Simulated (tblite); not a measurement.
Run report: C3H13PSi2, molecular dynamics

C3H13PSi2, SMILES CC(C)[SiH2][SiH2]P, computed with GFN2-xTB Langevin dynamics, gas phase (tblite 0.8.0).

It belongs to a series of runs on one base structure; here: constitutional isomer.

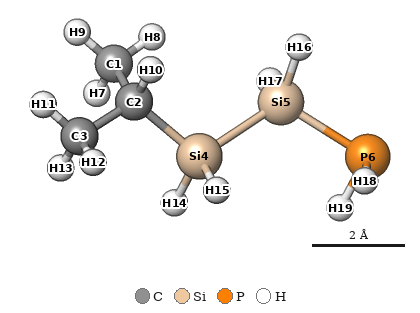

Fig. 1: The starting structure (ball-and-stick view, seen at a tilt; atoms are numbered from 1 in the order of the input). Bond lengths as drawn: C–C 1.53 Å, C–H 1.09 to 1.10 Å, C–Si 1.91 Å, H–P 1.38 Å, H–Si 1.47 Å, P–Si 2.24 Å and Si–Si 2.33 Å.

Input file:
```
{"job": {"kind": "md", "xc": "GFN2-xTB", "basis": "xTB", "temperature": 400, "steps": 2000, "every": 50}, "charge": 0, "multiplicity": 1}
C     -1.626139     1.134337    -0.425225
C     -1.300649    -0.036562     0.497559
C     -2.362396    -1.123884     0.365776
Si     0.450695    -0.724709     0.147716
Si     2.038920     0.971713     0.309109
P      4.151237     0.232970     0.378966
H     -1.613348     0.815392    -1.465512
H     -0.903120     1.939376    -0.304970
H     -2.618056     1.529522    -0.208532
H     -1.331223     0.334933     1.528078
H     -3.350204    -0.729766     0.601398
H     -2.155854    -1.950314     1.041416
H     -2.387688    -1.513230    -0.649479
H      0.430018    -1.349298    -1.187515
H      0.692542    -1.831324     1.092040
H      1.916157     1.807018     1.513615
H      2.038725     1.909462    -0.824559
H      3.908714    -0.769412     1.298202
H      4.011865    -0.636972    -0.685217
```

The first line tells a small driver script what to run in tblite; the rest is the geometry in Å.

Run on 1 CPU thread, shared host.

Run as:
```bash
OMP_NUM_THREADS=1 python <driver script> task.json out
```

The program's output:
```
t/fs     T/K      E/eV
    0.0   325.0   -517.28269
   25.0   179.8   -516.82105
   50.0   223.4   -516.87314
   75.0   244.4   -516.87162
  100.0   266.9   -516.72347
  125.0   257.4   -516.64850
  150.0   341.6   -516.67562
  175.0   378.4   -516.55144
  200.0   324.9   -516.49690
  225.0   324.6   -516.33951
  250.0   369.2   -516.47025
  275.0   408.2   -516.41127
  300.0   311.2   -516.62361
  325.0   350.3   -516.59957
  350.0   349.4   -516.46862
  375.0   309.7   -516.43190
  400.0   406.5   -516.63956
  425.0   325.4   -516.43160
  450.0   502.4   -516.46200
  475.0   470.6   -516.38300
  500.0   389.6   -516.11517
  525.0   407.2   -515.95678
  550.0   539.0   -516.21963
  575.0   469.5   -516.14037
  600.0   557.2   -516.48366
  625.0   342.4   -516.09287
  650.0   505.8   -516.40830
  675.0   344.5   -516.15773
  700.0   363.1   -516.42836
  725.0   334.5   -516.50000
  750.0   310.7   -516.57982
  775.0   387.6   -516.34178
  800.0   417.4   -516.52949
  825.0   323.7   -516.42969
  850.0   453.1   -516.52273
  875.0   469.5   -516.38233
  900.0   459.2   -516.43506
  925.0   410.4   -516.28264
  950.0   401.8   -516.40542
  975.0   439.5   -516.22125
 1000.0   557.2   -516.35938
```

Trajectory as extended XYZ (Å, eV, eV/Å), 5 of the 41 frames kept, from step=0 to step=40:
```
19
Properties=species:S:1:pos:R:3:forces:R:3 step=0 time_fs=0.0 energy=-517.28269 temperature=325.0
C    -1.6261    1.1343   -0.4252   -0.0045  -0.0037  -0.0078
C    -1.3006   -0.0366    0.4976    0.0095   0.0016   0.0024
C    -2.3624   -1.1239    0.3658    0.0027   0.0058   0.0067
Si    0.4507   -0.7247    0.1477    0.0057  -0.0009   0.0017
Si    2.0389    0.9717    0.3091   -0.0058  -0.0024  -0.0015
P     4.1512    0.2330    0.3790    0.0010   0.0006  -0.0029
H    -1.6133    0.8154   -1.4655   -0.0008  -0.0019  -0.0061
H    -0.9031    1.9394   -0.3050   -0.0087   0.0005   0.0030
H    -2.6181    1.5295   -0.2085    0.0006   0.0075   0.0015
H    -1.3312    0.3349    1.5281    0.0017  -0.0042   0.0029
H    -3.3502   -0.7298    0.6014   -0.0069   0.0022   0.0007
H    -2.1559   -1.9503    1.0414   -0.0008  -0.0054   0.0014
H    -2.3877   -1.5132   -0.6495    0.0052   0.0015  -0.0050
H     0.4300   -1.3493   -1.1875    0.0016   0.0003   0.0032
H     0.6925   -1.8313    1.0920   -0.0023   0.0068  -0.0066
H     1.9162    1.8070    1.5136   -0.0027   0.0011   0.0006
H     2.0387    1.9095   -0.8246   -0.0008  -0.0058   0.0057
H     3.9087   -0.7694    1.2982    0.0011  -0.0004  -0.0010
H     4.0119   -0.6370   -0.6852    0.0042  -0.0032   0.0012
19
Properties=species:S:1:pos:R:3:forces:R:3 step=10 time_fs=250.0 energy=-516.47025 temperature=369.2
C    -1.9657    0.5524   -0.0452    1.8049  -1.1870  -0.7872
C    -1.5727   -0.8847    0.4808    0.5679   2.1899   0.5154
C    -2.5842   -1.9277    0.1514    1.3348  -1.9861  -2.2153
Si    0.2231   -1.0954   -0.2370    0.5318  -1.8394   0.1128
Si    1.8521    0.4896    0.3203   -0.4052   0.2449   0.4207
P     4.0096   -0.0983    0.5172   -0.3259   0.1877   0.0108
H    -2.0249    0.4604   -1.1541    0.1903   0.5367   0.6839
H    -1.1008    1.2183    0.2846   -1.5359  -0.3933  -0.6261
H    -2.9213    0.8588    0.2960   -0.5659   0.4248   0.5149
H    -1.5989   -0.6932    1.5767    0.5107  -0.6271  -0.3408
H    -3.3956   -1.9524    0.7868   -1.7580   0.3710   1.2988
H    -2.1612   -2.9950    0.2301   -0.2683   1.4675  -0.3182
H    -2.9495   -1.7822   -0.8968    0.3053  -0.2933   0.7615
H     0.2636   -1.1367   -1.7792   -0.2835  -0.0886   0.9346
H     0.7290   -2.5686    0.2747   -0.5302   1.2972  -0.5591
H     1.5861    1.2302    1.5851    0.0656  -0.1560  -0.1756
H     1.7512    1.5312   -0.7034    0.2057   0.1469  -0.1315
H     3.7289   -0.9864    1.5202    0.0404  -0.0612   0.3939
H     3.8841   -1.1216   -0.3725    0.1155  -0.2347  -0.4934
19
Properties=species:S:1:pos:R:3:forces:R:3 step=20 time_fs=500.0 energy=-516.11517 temperature=389.6
C    -1.6290    0.6147   -0.1281   -1.3298  -1.3265   1.5861
C    -1.4099   -0.6797    0.7092   -0.8748  -0.2313  -1.0916
C    -2.3731   -1.7526    0.0619   -1.1445   2.0889   0.7995
Si    0.4485   -1.2228    0.6829    0.1285   0.0688  -0.4823
Si    2.0557    0.5802    0.6473    0.1433  -0.6891   1.3699
P     4.1925    0.3142   -0.1555   -2.0233  -1.5906  -1.2013
H    -1.2946    0.3714   -1.1208    0.1275   0.8653  -0.1656
H    -1.2356    1.4100    0.4559    1.1707   0.8181  -0.4269
H    -2.7111    0.8447   -0.0668    0.2815  -0.2842  -0.7217
H    -1.8302   -0.4899    1.7187    0.5960  -0.1966  -0.3278
H    -3.3995   -1.2896    0.1883    0.6933  -0.5824   0.0932
H    -2.3935   -2.6620    0.6478    0.3222  -0.2827  -0.6265
H    -2.3105   -1.7788   -1.0309    0.6751  -0.7125   0.5147
H     0.8002   -1.8786   -0.6562   -0.4161   0.0910   0.6862
H     0.3599   -2.2372    1.7540    0.4128   0.0058  -0.1185
H     2.2233    1.1862    1.9961    0.0491  -0.1811  -0.0643
H     1.4052    1.6600   -0.0265   -0.1337   0.6378  -0.6897
H     4.3870   -1.0319    0.2947   -0.0751   0.7296   0.0667
H     3.3557   -0.2863   -1.2924    1.3974   0.7716   0.8000
19
Properties=species:S:1:pos:R:3:forces:R:3 step=30 time_fs=750.0 energy=-516.57982 temperature=310.7
C    -1.5620    1.2179   -0.0010    0.9902   1.2470  -0.2571
C    -1.1550   -0.1098    0.5789   -0.2749  -1.3028  -1.7135
C    -1.8729   -1.1872   -0.2807   -0.0756  -1.6903  -0.7908
Si    0.7175   -0.5832    0.7905   -0.9534  -0.4028   0.7267
Si    2.0378    1.2417    1.1224    1.1355   0.6311  -0.1990
P     4.1494    0.9275    0.2132   -0.7604  -0.3275   0.5439
H    -1.4209    1.0742   -1.0924   -0.1341   1.0055   0.5837
H    -0.9194    2.0458    0.4464   -0.6802  -0.8203  -0.9248
H    -2.6087    1.4887    0.2420    0.5675  -0.3525  -0.3458
H    -1.6961   -0.1729    1.4632   -0.3801  -0.2536   2.2022
H    -2.8546   -0.8750   -0.6908    0.4642   0.1256   0.6230
H    -2.0528   -2.1223    0.3157    0.1335   0.8721  -0.3552
H    -1.3416   -1.5740   -1.2027   -0.0397   0.7698   1.0059
H     1.1910   -1.2755   -0.4060   -0.0538  -0.2221  -0.1158
H     0.7455   -1.5487    1.9866    0.0139   0.4559  -0.7553
H     2.3006    1.5858    2.5388   -0.0818   0.0340  -0.2372
H     1.6654    2.4676    0.3884   -0.0855  -0.0337   0.1977
H     4.5360    0.1431    1.3110   -0.0229   0.0727  -0.4261
H     3.7324   -0.1720   -0.5514    0.2378   0.1917   0.2377
19
Properties=species:S:1:pos:R:3:forces:R:3 step=40 time_fs=1000.0 energy=-516.35938 temperature=557.2
C    -1.1650    1.6235   -0.3121   -0.1522  -1.6138  -0.2926
C    -1.0162    0.1188    0.0079    1.8408  -0.7635   1.4373
C    -2.1376   -0.6250   -0.6405   -1.1266  -0.1563   0.2697
Si    0.8998   -0.4508   -0.2816   -1.3937   1.1126   0.2955
Si    2.0821    0.8292    1.4134   -0.6849  -0.3881  -0.2530
P     3.8362    0.8127    0.0791   -0.1976   0.1211  -0.7276
H    -1.0012    1.6108   -1.4154   -0.3943   0.7308   0.7993
H    -0.3803    2.2164    0.1789   -0.7735  -0.0530  -0.1340
H    -2.2237    1.8262   -0.0405    0.9985   0.7536  -0.3007
H    -1.1127   -0.1669    1.1032   -0.0208   0.9474  -0.6725
H    -3.1110   -0.2820   -0.2019    0.6629  -0.1570  -0.5745
H    -2.1389   -1.6939   -0.5503    0.3861  -0.5965   0.6470
H    -2.1254   -0.4982   -1.6904   -0.2436   0.6314  -1.1563
H     1.3384   -0.0487   -1.6488   -0.1171  -0.2021   0.2716
H     0.9671   -1.8971   -0.1448    0.0889  -0.2306  -0.0085
H     2.2177    0.0555    2.6590    0.1927   0.1577  -0.0808
H     1.7642    2.2351    1.8045   -0.0104  -0.3955  -0.0532
H     3.0768    1.6628   -0.7833    0.8003  -0.3238   0.3755
H     4.6067    1.8199    0.5749    0.1446   0.4257   0.1577
```

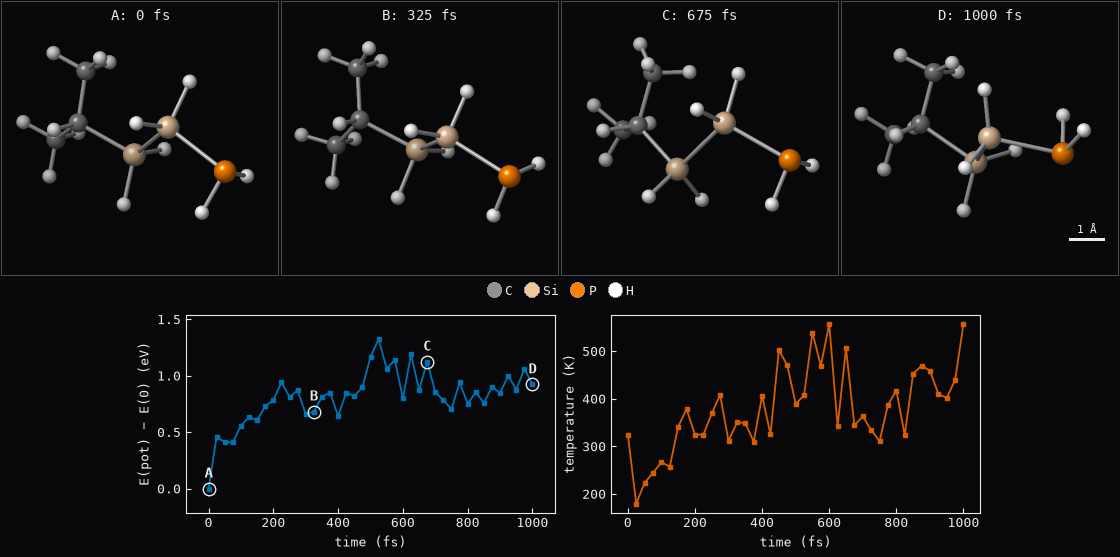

Fig. 2: Frames of the molecular dynamics (ball-and-stick, seen at an oblique angle) above the curves, on which the letters mark them. The trajectory kept here has 41 frames over 1000 fs. The temperature starts at 325 K, ranges from 180 to 557 K and averages 423 K over the second half. The potential energy ends 0.923 eV above its first value. After an unweighted best fit of the last frame on the first, the root-mean-square displacement is 0.98 Å, and H18 has moved furthest (2.88 Å).

Results in brief:

- outcome: finished
- mean temperature over the second half: 423 K
- trajectory: 41 frames kept, 1000 fs
- wall time: 20 s
- peak memory: 0.19 GiB

Hardware used: one thread of Intel Xeon Platinum 8488C. The machine was shared with other jobs.
